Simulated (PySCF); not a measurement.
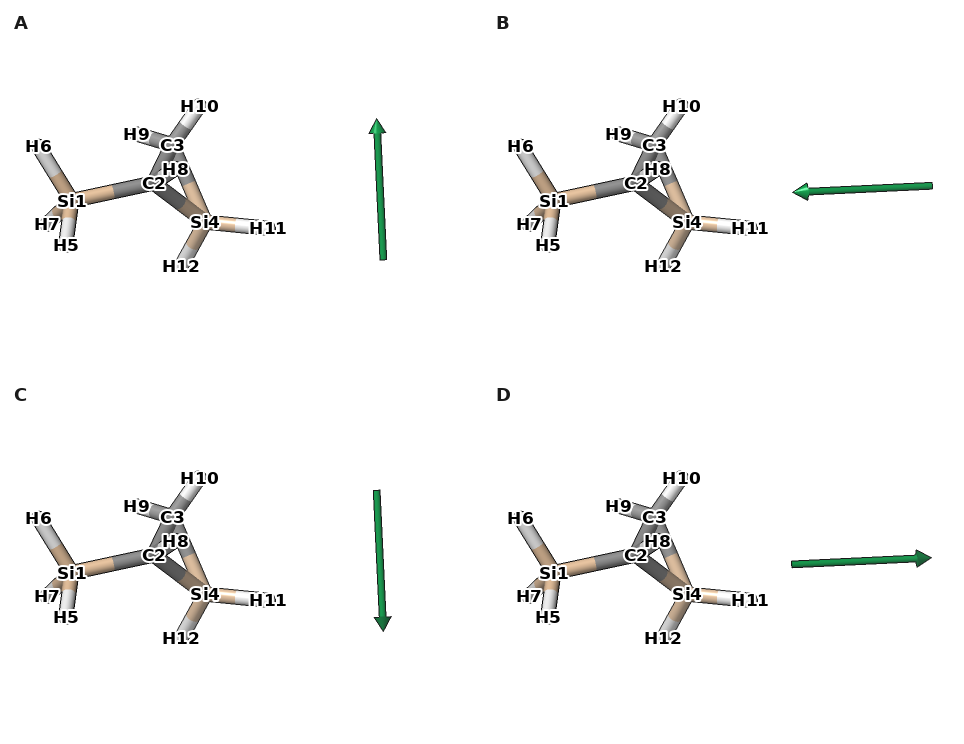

The same molecule four times, each with an arrow. Computed geometry: GFN2-xTB optimisation. No frequency run is at hand to confirm it as a minimum. Method: B3LYP/pcJ-1, gas phase (PySCF 2.14.0).

Question: Which arrow points along the dipole moment, from the negative to the positive end?

Answer: D. The dipole moment is 0.86 D; it points from the side of H6 to the side of H11 (the outermost atoms at the two ends).

The geometry is semi-empirical. Around Si such bond lengths and angles can be off by a tenth of an ångström or more and by several degrees, and values that hang on the shape move with them.

Time and hardware: the B3LYP/pcJ-1 indirect spin-spin coupling run behind this (12 atoms in its input) needed 41 s of wall time on one thread of Arm Neoverse N1, with a peak memory of 0.84 GiB. The host was shared with other jobs.
